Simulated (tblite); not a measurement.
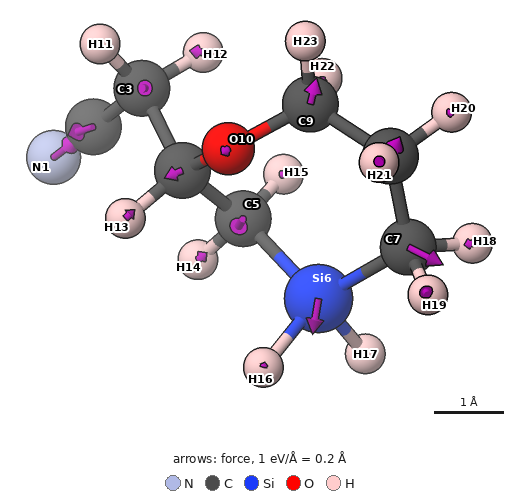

Starting geometry of C7H13NOSi with the computed forces as purple arrows. A ball-and-stick model, seen at a tilt.

These are results of GFN2-xTB geometry optimisation, gas phase (tblite), not measurements. 

Is this structure relaxed? If not, where do the atoms go?

It isn't relaxed: the largest force vector, on the N atom, is 3.57 eV/Å. The final displacements have little in common with the starting forces (cosine between the two patterns 0.14). After 73 geometry steps the energy has fallen by 0.934 eV. An H atom moves most after the best rigid fit: 0.75 Å. Largest moves by element: H 0.75 Å, N 0.39 Å, C 0.27 Å, Si 0.21 Å, O 0.10 Å. Near-neighbour distances that change, for instance: C–Si 1.824 → 1.908 Å, C–C 1.472 → 1.526 Å, C–H 1.136 → 1.090 Å, C–O 1.378 → 1.418 Å. Among the angles between lasting bonds that change: C–Si–C 116.3° → 108.7°, H–Si–H 103.8° → 110.5°, C–C–H 104.2° → 110.7°. Among other motions, torsion angles change about C–Si by about 35°, C–C by about 35°. The run took 0.65 s on 1 thread of Arm Neoverse V2, with other jobs on the host.
